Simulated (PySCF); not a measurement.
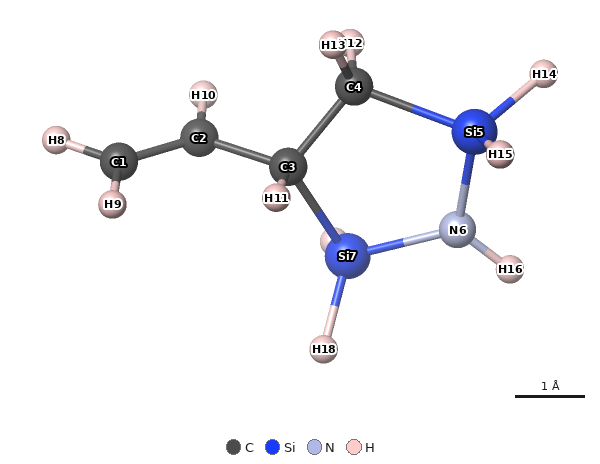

Fig. 1: The structure as given in the input (ball-and-stick view, seen at a tilt; atoms are numbered from 1 in the order of the input). Bond lengths as drawn: C–C 1.32 to 1.54 Å, C–H 1.08 to 1.09 Å, C–Si 1.90 to 1.92 Å, H–N 1.00 Å, H–Si 1.46 to 1.47 Å and N–Si 1.73 to 1.74 Å.

**Run report: C₄H₁₁NSi₂, NMR shielding calculation**

The run: NMR shielding calculation of C₄H₁₁NSi₂. Method and program: GIAO HCTH407/IGLO-II NMR shielding, non-relativistic, gas phase (PySCF 2.14.0).

The geometry comes from this level: GFN2-xTB. It belongs to a series of runs on one base structure; here: HCTH407/IGLO-II; conv 1e-08; guess atom. Figures and captions count atoms from 1; the log counts them from 0 in places.

## Input file
```
{"job": {"kind": "nmr", "xc": "HCTH407", "basis": "IGLO-II", "pop": true, "scf": {"conv": 1e-08, "guess": "atom"}}, "charge": 0, "multiplicity": 1}
C      2.955730    -0.326377    -0.195228
C      1.696157    -0.629864    -0.457804
C      0.513288     0.005882     0.175595
C     -0.511025    -1.030313     0.664244
Si    -2.186627    -0.176105     0.927065
N     -1.953228     1.063167    -0.266082
Si    -0.394488     1.211754    -1.003591
H      3.779760    -0.801776    -0.700740
H      3.215236     0.419106     0.539274
H      1.471496    -1.384572    -1.202602
H      0.853263     0.588358     1.037936
H     -0.621934    -1.803726    -0.099074
H     -0.138342    -1.533438     1.557840
H     -3.340990    -1.010973     0.583220
H     -2.346778     0.404615     2.266331
H     -2.706507     1.672696    -0.530082
H     -0.405506     0.755496    -2.398453
H      0.111737     2.582389    -0.909506
```

The first line tells a small driver script what to run in PySCF; the rest is the geometry in Å.

Machine: 1 CPU thread, shared host.

Command:
```bash
OMP_NUM_THREADS=1 python <driver script> task.json out
```

## What the program printed
```
final grid: 138768 points
cycle   1  E = -792.0824697340  dE =  1.953e+00  |g| = 1.805e+00  |ddm| = 3.658e+00
cycle   2  E = -789.6643287717  dE =  2.418e+00  |g| = 3.308e+00  |ddm| = 6.783e+00
cycle   3  E = -792.8176596176  dE = -3.153e+00  |g| = 4.706e-01  |ddm| = 6.298e+00
cycle   4  E = -792.8262290649  dE = -8.569e-03  |g| = 4.551e-01  |ddm| = 7.810e-01
cycle   5  E = -792.8785271411  dE = -5.230e-02  |g| = 1.135e-01  |ddm| = 3.625e-01
cycle   6  E = -792.8813704994  dE = -2.843e-03  |g| = 4.421e-02  |ddm| = 1.165e-01
cycle   7  E = -792.8818557409  dE = -4.852e-04  |g| = 7.178e-03  |ddm| = 4.352e-02
cycle   8  E = -792.8818637871  dE = -8.046e-06  |g| = 4.418e-03  |ddm| = 1.041e-02
cycle   9  E = -792.8818683788  dE = -4.592e-06  |g| = 5.870e-04  |ddm| = 3.797e-03
cycle  10  E = -792.8818684603  dE = -8.151e-08  |g| = 1.587e-04  |ddm| = 7.293e-04
cycle  11  E = -792.8818684655  dE = -5.184e-09  |g| = 7.386e-05  |ddm| = 1.992e-04
converged SCF energy = -792.8818684655

GIAO shielding tensors (ppm)
atom      isotropic    diamagn.    paramagn.     s11        s22        s33       span
  0 C       76.512     250.010    -173.499    -22.248     95.525    156.258    178.506
  1 C       40.671     251.024    -210.353    -69.083     52.365    138.731    207.814
  2 C      147.881     245.103     -97.221    131.942    141.209    170.493     38.550
  3 C      166.729     243.986     -77.257    149.947    163.767    186.472     36.525
  4 Si     372.964     882.575    -509.612    327.368    364.314    427.208     99.840
  5 N      249.962     319.590     -69.628    222.211    231.378    296.297     74.085
  6 Si     374.129     882.857    -508.728    339.491    354.974    427.922     88.431
  7 H       27.194      29.454      -2.259     24.131     26.260     31.191      7.060
  8 H       26.979      32.420      -5.441     23.730     26.274     30.933      7.203
  9 H       25.962      32.025      -6.062     23.458     25.129     29.300      5.842
 10 H       29.538      33.962      -4.423     26.417     28.251     33.946      7.529
 11 H       30.897      31.652      -0.755     26.725     29.414     36.552      9.827
 12 H       30.681      30.526       0.155     26.409     28.676     36.958     10.549
 13 H       26.622      29.280      -2.658     23.494     24.213     32.159      8.665
 14 H       26.655      29.924      -3.268     23.369     24.087     32.511      9.142
 15 H       32.670      29.959       2.711     23.898     29.208     44.904     21.005
 16 H       26.977      30.949      -3.972     23.755     24.937     32.239      8.484
 17 H       26.833      30.811      -3.978     23.805     24.742     31.952      8.147
```

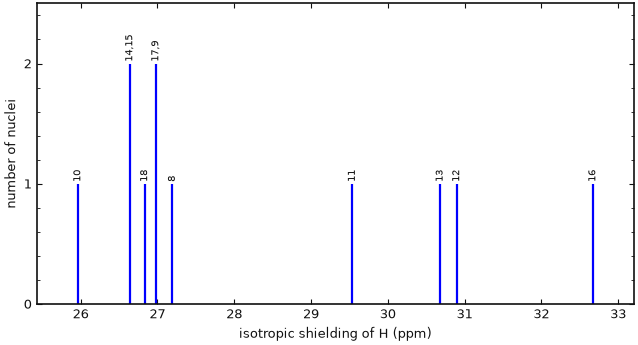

Fig. 2: Isotropic shieldings of the hydrogen nuclei in this fixed geometry, labelled by atom number; shielding grows to the right, so chemical shift grows to the left. The least shielded is H10 (26.0 ppm), the most shielded H16 (32.7 ppm).

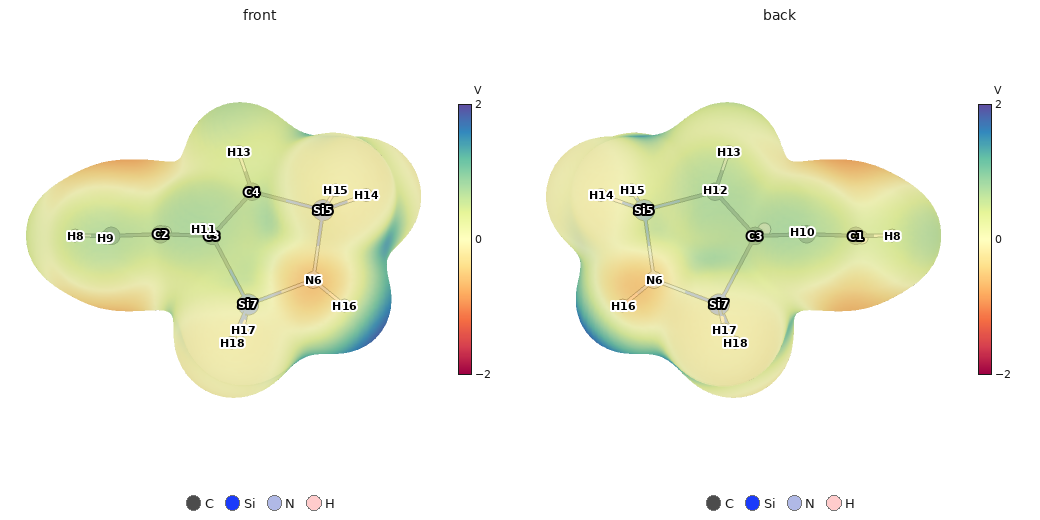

Fig. 3: The molecular electrostatic potential painted on the density surface at 0.002 e/bohr³, seen face on and from behind; red is negative and blue positive.

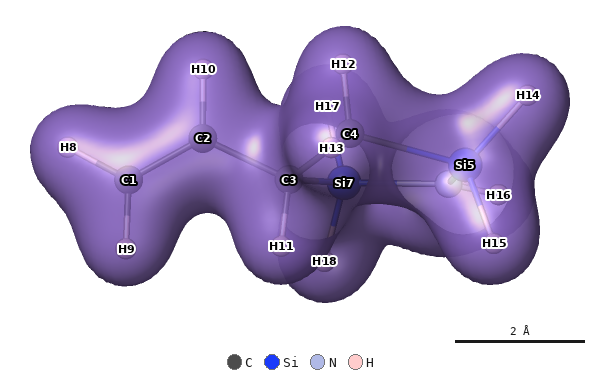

Fig. 4: Isosurface of the total electron density at 0.2 e/Å³ (purple), seen from the side. At this value the surface is in one piece. On the grid the lowest density along these lines, outside the cores, is 2.4 e/Å³ (C–C, 1.32 Å), 0.9 e/Å³ (Si–N, 1.73 Å), 0.79 e/Å³ (C–Si, 1.90 Å) and 2.3 e/Å³ (N–H, 1.00 Å).

## Key numbers

```json
{"quantity": "outcome", "value": "converged"}
{"quantity": "total energy", "value": "−792.881868 hartree"}
{"quantity": "HOMO", "value": "−5.93 eV"}
{"quantity": "LUMO", "value": "−0.71 eV"}
{"quantity": "dipole moment", "value": "0.62 D"}
{"quantity": "isotropic shielding, C", "value": "40.7 to 166.7 ppm"}
{"quantity": "isotropic shielding, Si", "value": "373.0 to 374.1 ppm"}
{"quantity": "isotropic shielding, N", "value": "250.0 ppm"}
{"quantity": "isotropic shielding, H", "value": "26.0 to 32.7 ppm"}
{"quantity": "wall time", "value": "53 s"}
{"quantity": "peak memory", "value": "0.8 GiB"}
```

## Notes

Settings chosen away from the usual ones: HCTH407/IGLO-II; conv 1e-08; guess atom.

Hardware used: one thread of AMD EPYC 7B13. The machine was shared with other jobs.
